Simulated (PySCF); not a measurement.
C₇H₁₄P (charge +1)

```yaml
atoms:
  - { symbol: C, position_ang: [3.3881, -0.2464, 0.2379] }
  - { symbol: C, position_ang: [2.4002, -0.7312, -0.5161] }
  - { symbol: C, position_ang: [1.0230, -1.0283, -0.0020] }
  - { symbol: P, position_ang: [-0.1808, 0.2097, -0.5797] }
  - { symbol: C, position_ang: [0.2816, 1.8368, 0.0293] }
  - { symbol: C, position_ang: [-1.8679, -0.2250, -0.1390] }
  - { symbol: C, position_ang: [-2.7354, -0.4429, -1.1368] }
  - { symbol: C, position_ang: [-2.1813, -0.3226, 1.3245] }
  - { symbol: H, position_ang: [3.2564, -0.0417, 1.3056] }
  - { symbol: H, position_ang: [4.3786, -0.0604, -0.1843] }
  - { symbol: H, position_ang: [2.5789, -0.9439, -1.5765] }
  - { symbol: H, position_ang: [0.6480, -2.0075, -0.3451] }
  - { symbol: H, position_ang: [0.9833, -1.0203, 1.1000] }
  - { symbol: H, position_ang: [-0.1133, 0.2374, -1.9883] }
  - { symbol: H, position_ang: [0.1983, 1.8544, 1.1260] }
  - { symbol: H, position_ang: [-0.3884, 2.5945, -0.4012] }
  - { symbol: H, position_ang: [1.3223, 2.0471, -0.2572] }
  - { symbol: H, position_ang: [-2.4586, -0.3621, -2.1917] }
  - { symbol: H, position_ang: [-3.7735, -0.7146, -0.9194] }
  - { symbol: H, position_ang: [-3.2410, -0.5735, 1.4673] }
  - { symbol: H, position_ang: [-1.9877, 0.6255, 1.8513] }
  - { symbol: H, position_ang: [-1.5833, -1.1055, 1.8187] }
```

Geometry: PBE0-D3(BJ)/def2-SVP.

Method: PBE0/pcSseg-1, SCF density, gas phase, non-relativistic (PySCF 2.14.0).

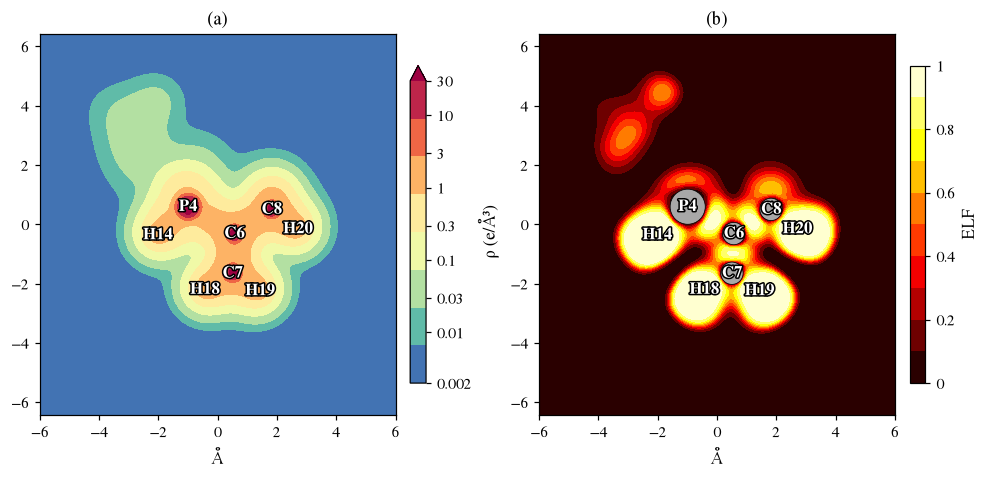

Figure 1. (a) total electron density; (b) electron localisation function on the plane of atoms C6, C7 and H18. Grey discs cover the atomic cores in the ELF map.

> Describe what can be read from this map.

The plane passes through P, C and H nuclei.
C–C (1.34 Å): ρ at the midpoint is about 2.2 e/Å³; the ELF peaks at about 0.90 between the atoms: a short, multiple covalent bond.
C–P (1.80 Å): ρ is about 1.2 e/Å³ halfway; the ELF peaks at about 0.95 between the atoms, as expected for localised, covalent bonding.
C–H (1.09 Å): ρ at the midpoint is about 2 e/Å³; the ELF climbs to about 1 towards the hydrogen, as it does in any bond to H; a covalent bond by its length.
C–C (1.50 Å): ρ at the midpoint is about 1.7 e/Å³; the ELF peaks at about 0.95 between the atoms, as expected for a covalent bond.
P–H (1.41 Å): the density is about 1.1 e/Å³ at the midpoint; the ELF climbs to about 1 towards the hydrogen.

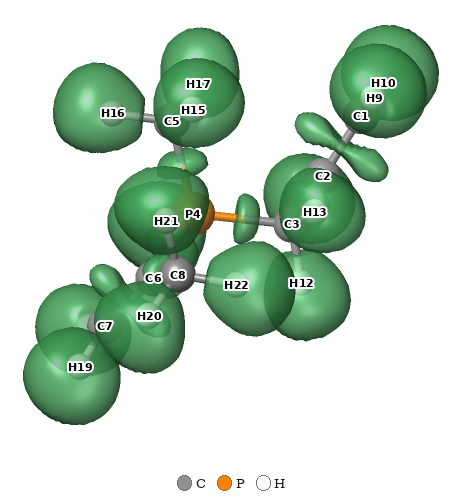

Figure 2. Isosurface of the ELF at 0.85 (green), seen at an oblique angle. Core shells and regions of very low density are left out.

> What do the ELF domains correspond to?

At this value the surface marks out four regions between bonded C–C atoms (shared pairs), three regions between bonded C–P atoms (shared pairs) and 14 regions around hydrogen nuclei. Profiles from the grid: C–C (1.33 Å): the ELF peaks at about 0.90 between the atoms; a short, multiple covalent bond.

Cost: the PBE0/pcSseg-1 NMR shielding run behind this (22 atoms in its input) took 26 s of wall time on one thread of AMD EPYC 9R45, with a peak memory of 0.99 GiB. The host was shared with other jobs.
